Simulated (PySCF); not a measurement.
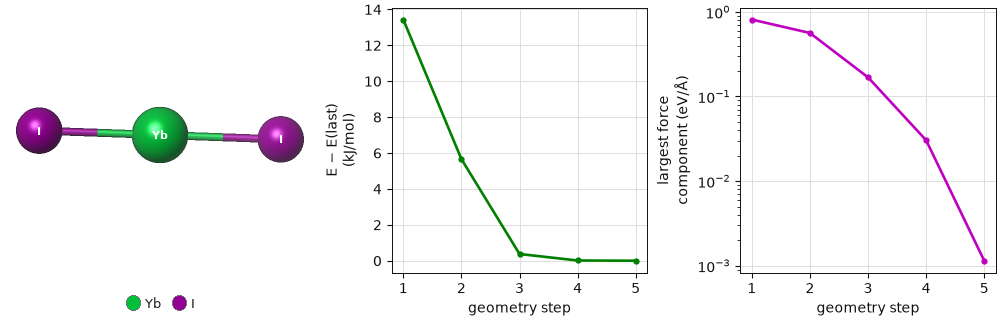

Beside the plot: the molecule at the start.

History of a geometry optimisation. The run: YbI2 molecule, by RKS-based PBE, Yb def2-SVP with ECP28, I def2-SVP with ECP28; non-relativistic Hamiltonian with scalar-relativistic core potentials; density fitting (PySCF). The start has point group D∞h, which is kept. A held symmetry can leave a saddle point.

The optimisation met its thresholds at geometry 5, counting the start as the first. The energy fell by about 13 kJ/mol from the first step to the last. The largest force component goes from about 0.81 eV/Å at the start to 1.1 × 10⁻³ eV/Å at the end.

Timing: the PySCF run behind this (3 atoms in its input) needed 23 s on 4 threads (processor not recorded).
